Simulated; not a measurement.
# Geometry relaxation, with input and output: Rh (part 1 of 2)

- system: Rh (slab, 5 atoms in the cell)
- method: DFT, r2SCAN, PAW with the program's default frozen-core files, scalar-relativistic, no spin polarisation

It belongs to a series of runs on one base structure; here: atoms relaxed, PAW files.

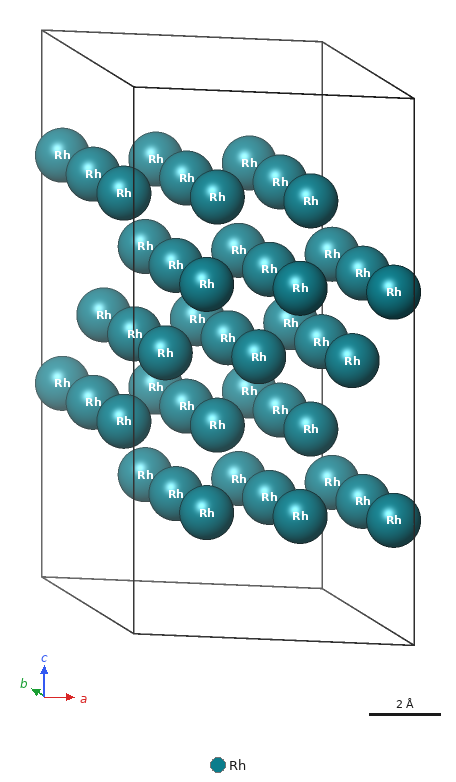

*The input geometry (spheres-only view of the 3 × 3 repeat of the cell, with the vacuum cut short, seen slightly off an axis).*

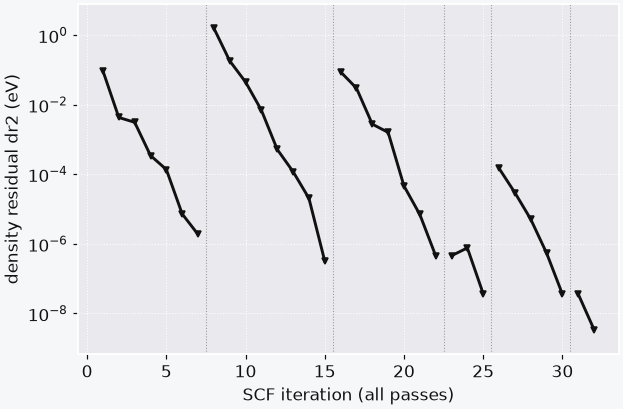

*Convergence of the self-consistent field: density residual dr2 against the SCF iteration. Dotted lines part the SCF passes that the log prints in full.*

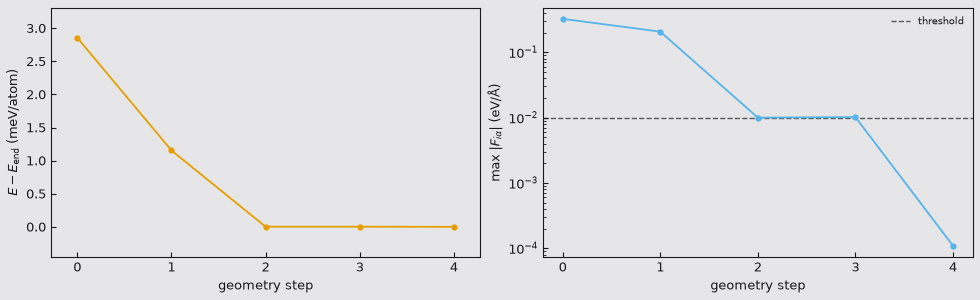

*Progress of the relaxation, step by step (the first geometry is step 0 here and step 1 in the log).*

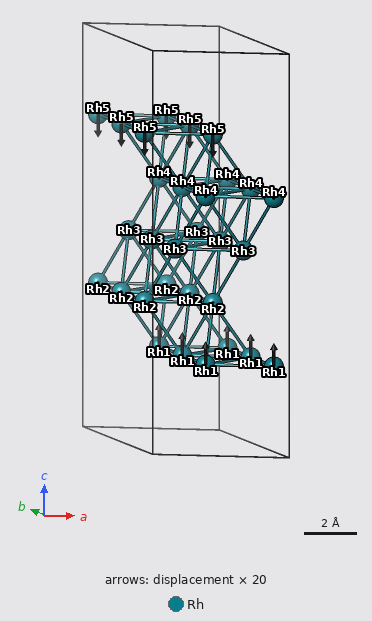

*The starting structure with the displacements as black arrows, magnified 20 times (ball-and-stick view of the 2 × 3 repeat of the cell, with the vacuum cut short, seen slightly off an axis).*

After 4 geometry steps the energy has fallen by 2.9 meV per atom. Largest force component: 0.32 eV/Å at the start, 0.00011 eV/Å at the end. The largest moves, 0.046 Å, are those of Rh1 and Rh5. The cell stays as it was. Distances before and after: Rh1–Rh2 2.688 → 2.653 Å. (Atoms are counted from 1 in the order of the input.)

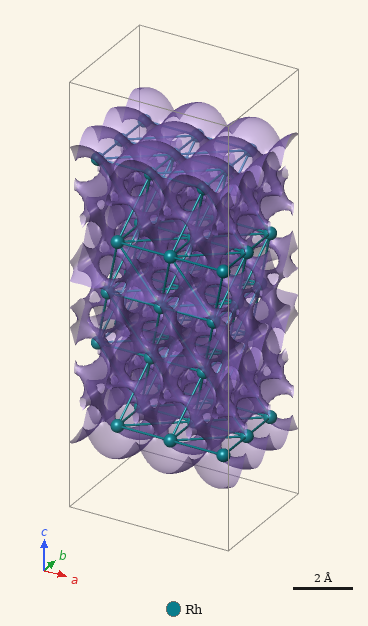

*Isosurface of the valence charge density (pseudo) at 0.3 e/Å³ (purple), seen slightly off an axis. Sticks mark near contacts.*

At this value the density is joined into sheets; it holds about 95 % of the electrons treated as valence (semicore included). On the grid the lowest density along these lines, outside the cores, is 0.39 e/Å³ (Rh–Rh, 2.65 Å). Core electrons are frozen (PAW), so the fields are smoothed inside the atomic spheres.

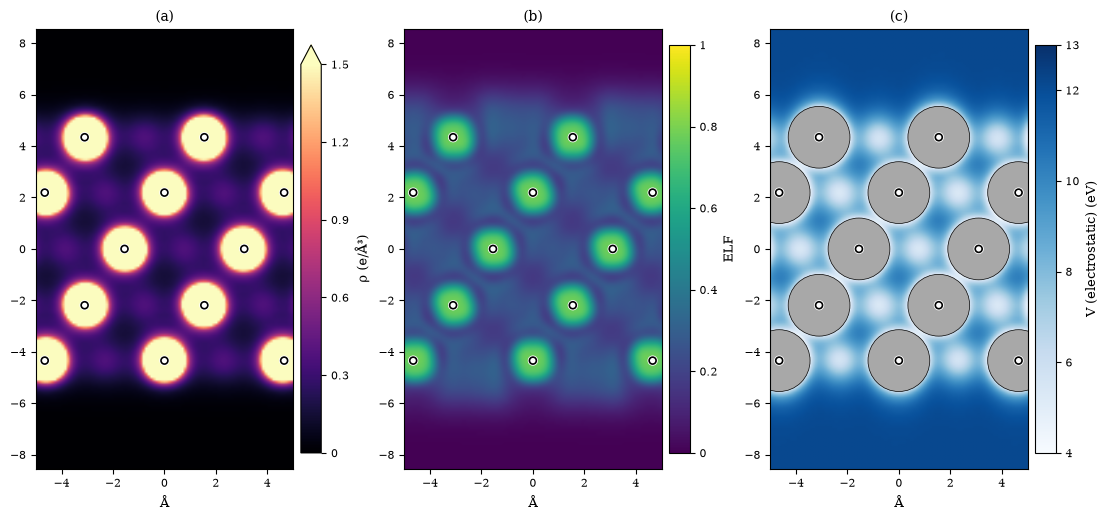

*(a) valence electron density; (b) ELF; (c) electrostatic potential energy of an electron on the (110) plane of the calculation cell, a cut from vacuum to vacuum. Circles mark the nuclei in the plane (Rh). Grey discs, where drawn, cover atomic cores.*

Rh–Rh (2.65 Å): the density is about 0.39 e/Å³ at the midpoint; the ELF is about 0.25 at the midpoint; no localised pair between them. The density dies away to nearly zero in the vacuum. The strong features right at Rh lie inside the PAW spheres (semicore, d or f shells) and say nothing about bonding.

These pictures come from the run below.

The input:
```yaml
crystal:
  lattice:
    - [2.6875107702, 0.0, 0.0]
    - [-1.3437553851, 2.3274526, 0.0]
    - [0.0, 0.0, 24.7774]
  atoms:
    - { symbol: Rh, position: [0.833333333, 0.166666667, 0.3228754145] }
    - { symbol: Rh, position: [0.166666667, 0.833333333, 0.411437707] }
    - { symbol: Rh, position: [0.5, 0.5, 0.5] }
    - { symbol: Rh, position: [0.833333333, 0.166666667, 0.588562293] }
    - { symbol: Rh, position: [0.166666667, 0.833333333, 0.6771245855] }
kpoints:
  mp_grid: { grid: [15, 15, 1] }
scf:
  occupations: { method: fermi_dirac, width: 0.08 }
hamiltonian:
  xc: r2scan
  pseudopotentials: { kind: paw }
output:
  forces: true
  stress: true
  eigenvalues: true
  write_density: true
  write_potential: true
  elf: true
  volumetric_format: npy
relax:
  f_tol: 0.01
  max_steps: 40
efield:
  axis: 3
  amplitude: 0
  dipole_correction: true
```

Command:
```bash
dft run input.yaml --threads 2 --pin off --max-ram 4096MiB --backend cpu --events-out ev --progress --plain --runs-dir out
```

Output:
```
Warning: output.stress: scf.convergence.dr2_threshold = 1e-7 eV (the SCF's general default) is looser than the 5e-10 eV advised for a printed stress (1e-10 eV for each atom of the cell: 5). What an SCF threshold leaves in a stress goes as its square root, and in the free energy as the threshold itself, and one threshold admits the most on a small cell: of the crystals measured, under no hybrid functional and no lock of the moments, on runs that ended without the residual-converged pass, on stresses that held no estimate of that error, the worst erred by over 100 MPa in a component at 1e-7 eV an atom and by under 5 at 1e-10. Every solve of this run answers to scf.convergence.dr2_threshold, and the tensor of one is reported: a single SCF on the reported geometry and on this run's grids (its basis.xc_grid and basis.ecutrho_ratio typed), with scf.convergence.dr2_threshold at 5e-10 eV or tighter, prints it and tightens no other solve. Else set scf.convergence.dr2_threshold to 5e-10 eV or tighter. The threshold is an SCF's pass mark: one that does not reach it within its budget of iterations ends unconverged, or closes short of it on a stop that the run arms, and scf.convergence.dr2_threshold's page says what that costs each kind of run
Engine: dft, x86_64-unknown-linux-gnu
Pseudopotentials: kind: paw
Pseudopotential: Rh, paw, valence charge 17, recommended cutoff 500 eV (meta_gga), Rh.paw
Functional definition: r2SCAN
  parameter k0 = 0.174
  parameter k1 = 0.065
  parameter a1 = 4.9479
  exchange = r2scan_x(k0 = k0, k1 = k1, a1 = a1)
  correlation = r2scan_c
Crystal: 5 atoms, lattice volume = 154.984 Å³
Basis set: ecut = 500 eV, 3883 PW (Γ), exchange–correlation on 80×80×768 points (64 copies of the dense FFT grid, shifted against one another)
Bands: 51, of which v1, the nominal top of the filled ones, is band 43 counted from 1 (42 counted from 0)
Symmetry: 6 space group operations
k-points: 27 of 225 (time reversal used)
Non-local potential: Rh, projectors of the file, l = 0: 3, l = 1: 2, l = 2: 2, l = 3: 1
PAW form: soft (Blöchl's): semilocal exchange-correlation on the pseudo side does not see the compensation charge
PAW frozen core: Rh, regenerated for the run's functional (the file was generated under x = pbe(κ = 0.804, μ = 0.2195149727645171), c = pbe(β = 0.06672455060314922))
PAW one-centre angular grid: Rh, 590 points (default); XC on 160 Gauss nodes
Initial density: superposition of atomic densities (neutral atoms: chi_scale 0, normalization atom), corrected by the library's trained network
Initial wavefunctions: pseudopotential atomic-orbital guess
Functional: x = r2scan, c = r2scan; τ floored in thin density (d = 2e-4 eV/Å³)
SCF iter   1: F=—  HF=-32074.604107 eV  |F-HF|=—  |Δ(HF+E_count)|=         —  Δρ=8.84e-3  dr2=9.29e-2  dr2_τ=4.64e-2  ethr=1.77e-3  p=0.000 e·Å  D=4.12e-13 V/Å  ΔV_dip=-0.00 eV  dr2_dipole=1.62e-6  V_vac-E_F(+/−)=5.22/5.22 eV  ⟨swp⟩=8.1  Hψ=6232  notcnv=0  defer=8
efield: sawtooth ramp at fractional position 0.9500 (placed from the atoms, in the widest stretch of the axis that holds none; the zero of the levels goes with the place), width 0.1000; the density the first Hamiltonian is built on has a dipole p = 0.000 e·Å; the dipole correction subtracts the counter field D = 4.12e-13 V/Å, which shifts the + side's vacuum level by -0.00 eV against the − side's; the planar-averaged density in the ramp window peaks in size at 1.6e-4 e/Å³
preconditioner: auto → LDOS  [metal: Δε(μ)=0.006 eV  Ē_g=5.849 eV  σ=0.080 eV  W_gap=0.02  n_scr=18 (ndim 8)  ℏωp=20.0 eV  f_vac=0.510  D(μ)=7.37/eV (n_scr^D=76)  β→1.0]
SCF iter   2: F=—  HF=-32074.652763 eV  |F-HF|=—  |Δ(HF+E_count)|=   4.87e-2  Δρ=2.46e-3  dr2=4.29e-3  dr2_τ=1.10e-3  ethr=1.09e-4  p=0.000 e·Å  D=5.33e-6 V/Å  ΔV_dip=-0.00 eV  dr2_dipole=1.43e-6  V_vac-E_F(+/−)=5.24/5.24 eV  ⟨swp⟩=2.5  Hψ=2593  notcnv=0  defer=14
SCF iter   3: F=—  HF=-32074.654616 eV  |F-HF|=—  |Δ(HF+E_count)|=   1.85e-3  Δρ=1.43e-3  dr2=3.12e-3  dr2_τ=1.54e-4  ethr=5.04e-6  p=0.000 e·Å  D=1.50e-6 V/Å  ΔV_dip=-0.00 eV  dr2_dipole=2.72e-8  V_vac-E_F(+/−)=5.23/5.23 eV  ⟨swp⟩=3.0  Hψ=3184  notcnv=0  defer=14
SCF iter   4: F=—  HF=-32074.654157 eV  |F-HF|=—  |Δ(HF+E_count)|=   4.59e-4  Δρ=6.00e-4  dr2=3.46e-4  dr2_τ=1.84e-5  ethr=3.67e-6  p=0.000 e·Å  D=1.31e-6 V/Å  ΔV_dip=-0.00 eV  dr2_dipole=7.58e-11  V_vac-E_F(+/−)=5.20/5.20 eV  ⟨swp⟩=2.0  Hψ=1954  notcnv=0  defer=14
SCF iter   5: F=—  HF=-32074.654483 eV  |F-HF|=—  |Δ(HF+E_count)|=   3.26e-4  Δρ=1.69e-4  dr2=1.37e-4  dr2_τ=3.07e-6  ethr=4.07e-7  p=0.000 e·Å  D=4.79e-7 V/Å  ΔV_dip=-0.00 eV  dr2_dipole=3.62e-11  V_vac-E_F(+/−)=5.19/5.19 eV  ⟨swp⟩=2.3  Hψ=2432  notcnv=0  defer=14
SCF iter   6: F=—  HF=-32074.654465 eV  |F-HF|=—  |Δ(HF+E_count)|=   1.80e-5  Δρ=5.01e-5  dr2=7.24e-6  dr2_τ=3.06e-7  ethr=1.61e-7  p=0.000 e·Å  D=5.72e-7 V/Å  ΔV_dip=-0.00 eV  dr2_dipole=1.03e-9  V_vac-E_F(+/−)=5.18/5.18 eV  ⟨swp⟩=2.0  Hψ=1990  notcnv=0  defer=14
SCF iter   7: F=-32074.654464 eV  HF=-32074.654465 eV  |F-HF|=1.11e-6  |Δ(HF+E_count)|=   4.56e-7  Δρ=2.20e-5  dr2=1.87e-6  dr2_τ=6.73e-8  ethr=2.94e-9  p=0.000 e·Å  D=1.99e-7 V/Å  ΔV_dip=-0.00 eV  dr2_dipole=2.63e-10  V_vac-E_F(+/−)=5.18/5.18 eV  ⟨swp⟩=19.7  Hψ=13880  notcnv=0
SCF 1 converged in 7 iterations: F = -32074.654464 eV  dr2 = 1.87e-6
  greatest PAW one-centre occupation: 1.000 electrons in one spin orbital (limit 2), on the Rh atom at site 4 (counted from 0), in its partial waves of l = 1
relax step   1: F+E_penalty+E_count = -32074.65446381 eV  Δ(F+E_penalty+E_count) = +0.000e0 eV  max|allowed force component| = 3.247e-1 eV/Å  Δτ_max = 0.0000 Å  (7 SCF iters, dr2 threshold 2.50e-6 eV, accepted)
Initial density: handed on by an earlier stage of this run
Initial wavefunctions: those handed on with the density
iter 1 solved again at ethr=1.91e-3 eV; its pass at ethr=3.10e-3 eV (dr2=1.62e0 eV) is discarded
SCF iter   1: F=—  HF=-32074.034714 eV  |F-HF|=—  |Δ(HF+E_count)|=         —  Δρ=1.56e-2  dr2=1.58e0  dr2_τ=2.05e0  ethr=1.91e-3  p=0.000 e·Å  D=1.99e-7 V/Å  ΔV_dip=-0.00 eV  dr2_dipole=2.53e-10  V_vac-E_F(+/−)=5.10/5.10 eV  ⟨swp⟩=1.0  Hψ=4819  notcnv=0  defer=6
efield: sawtooth ramp at fractional position 0.9500 (handed on by an earlier solve), width 0.1000; the density the first Hamiltonian is built on has a dipole p = 0.000 e·Å; the dipole correction subtracts the counter field D = 1.99e-7 V/Å, which shifts the + side's vacuum level by -0.00 eV against the − side's; the planar-averaged density in the ramp window peaks in size at 3.3e-5 e/Å³
preconditioner: auto → LDOS  [metal: Δε(μ)=0.015 eV  Ē_g=5.930 eV  σ=0.080 eV  W_gap=0.05  n_scr=18 (ndim 8)  ℏωp=20.0 eV  f_vac=0.516  D(μ)=7.60/eV (n_scr^D=76)  β→1.0]
SCF iter   2: F=—  HF=-32074.682568 eV  |F-HF|=—  |Δ(HF+E_count)|=   6.48e-1  Δρ=9.40e-3  dr2=1.82e-1  dr2_τ=1.36e-2  ethr=1.86e-3  p=-0.000 e·Å  D=-8.84e-8 V/Å  ΔV_dip=0.00 eV  dr2_dipole=5.61e-12  V_vac-E_F(+/−)=4.99/4.99 eV  ⟨swp⟩=2.7  Hψ=2245  notcnv=0  defer=6
SCF iter   3: F=—  HF=-32074.664185 eV  |F-HF|=—  |Δ(HF+E_count)|=   1.84e-2  Δρ=2.65e-3  dr2=4.49e-2  dr2_τ=2.13e-3  ethr=2.14e-4  p=-0.000 e·Å  D=-1.86e-7 V/Å  ΔV_dip=0.00 eV  dr2_dipole=2.68e-12  V_vac-E_F(+/−)=5.13/5.13 eV  ⟨swp⟩=2.2  Hψ=2307  notcnv=0  defer=16
SCF iter   4: F=—  HF=-32074.663246 eV  |F-HF|=—  |Δ(HF+E_count)|=   9.39e-4  Δρ=1.22e-3  dr2=6.93e-3  dr2_τ=1.47e-4  ethr=5.28e-5  p=-0.000 e·Å  D=-6.33e-8 V/Å  ΔV_dip=0.00 eV  dr2_dipole=3.66e-12  V_vac-E_F(+/−)=5.12/5.12 eV  ⟨swp⟩=2.1  Hψ=2126  notcnv=0  defer=16
SCF iter   5: F=—  HF=-32074.662595 eV  |F-HF|=—  |Δ(HF+E_count)|=   6.51e-4  Δρ=4.44e-4  dr2=5.18e-4  dr2_τ=2.69e-5  ethr=8.15e-6  p=0.000 e·Å  D=1.03e-8 V/Å  ΔV_dip=-0.00 eV  dr2_dipole=1.42e-12  V_vac-E_F(+/−)=5.14/5.14 eV  ⟨swp⟩=2.3  Hψ=1988  notcnv=0  defer=16
SCF iter   6: F=—  HF=-32074.662968 eV  |F-HF|=—  |Δ(HF+E_count)|=   3.73e-4  Δρ=1.41e-4  dr2=1.19e-4  dr2_τ=1.50e-6  ethr=6.09e-7  p=0.000 e·Å  D=3.13e-8 V/Å  ΔV_dip=-0.00 eV  dr2_dipole=1.24e-14  V_vac-E_F(+/−)=5.15/5.15 eV  ⟨swp⟩=2.1  Hψ=2093  notcnv=0  defer=16
SCF iter   7: F=—  HF=-32074.662970 eV  |F-HF|=—  |Δ(HF+E_count)|=   2.52e-6  Δρ=7.00e-5  dr2=2.04e-5  dr2_τ=3.43e-7  ethr=1.39e-7  p=0.000 e·Å  D=2.98e-9 V/Å  ΔV_dip=-0.00 eV  dr2_dipole=1.62e-15  V_vac-E_F(+/−)=5.15/5.15 eV  ⟨swp⟩=1.4  Hψ=1414  notcnv=0  defer=16
SCF iter   8: F=-32074.662971 eV  HF=-32074.662971 eV  |F-HF|=1.03e-7  |Δ(HF+E_count)|=   1.08e-6  Δρ=1.10e-5  dr2=3.17e-7  dr2_τ=2.46e-8  ethr=7.75e-9  p=0.000 e·Å  D=3.08e-8 V/Å  ΔV_dip=-0.00 eV  dr2_dipole=3.37e-13  V_vac-E_F(+/−)=5.16/5.16 eV  ⟨swp⟩=18.9  Hψ=13333  notcnv=0
SCF 2 converged in 8 iterations: F = -32074.662971 eV  dr2 = 3.17e-7
relax step   2: F+E_penalty+E_count = -32074.66297115 eV  Δ(F+E_penalty+E_count) = -8.507e-3 eV  max|allowed force component| = 2.067e-1 eV/Å  Δτ_max = 0.0788 Å  (8 SCF iters, dr2 threshold 6.59e-6 eV, accepted)
iter 1 solved again at ethr=1.03e-4 eV; its pass at ethr=3.10e-3 eV (dr2=8.76e-2 eV) is discarded
```

The run behind this (5 atoms in its input) took 94 s of wall time on 2 threads of Intel Xeon Platinum 8488C (Sapphire Rapids), with a peak memory of 0.86 GiB. The host was shared with other jobs. The program was a development build.
